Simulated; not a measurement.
# Liquid tin from first principles

118 atoms of tin, liquid at about 1730 K and 6.22 g/cm³, followed by molecular dynamics with forces from PBE. The plot shows the mean square of the distance that atoms have moved after a given time.

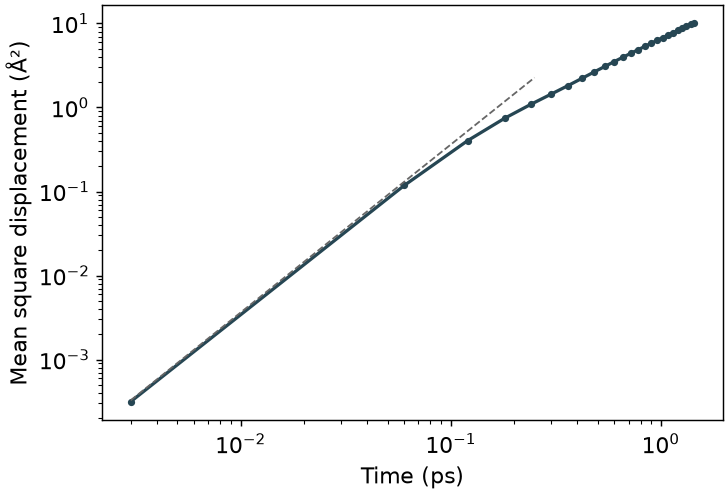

Sn reaches 10.3 Å² after 1.4 ps. The slope of the second half, divided by six, gives a diffusion coefficient of about 1 × 10⁻⁴ cm²/s; a run this short in a cell this small gives such values only roughly. The dashed line is free flight at this temperature for Sn, 3 k_B T t²/m: its atoms start on it and fall behind as soon as neighbours get in the way.

Values given without a source come from calculations.

Cost of the run (dynamics of 960 steps, PBE, Sn, 118 atoms, k-mesh 1×1×1, cutoff 420 eV): 13 min of wall time on 1 × NVIDIA GB200 with 32 threads of Arm Neoverse V2, shared host.
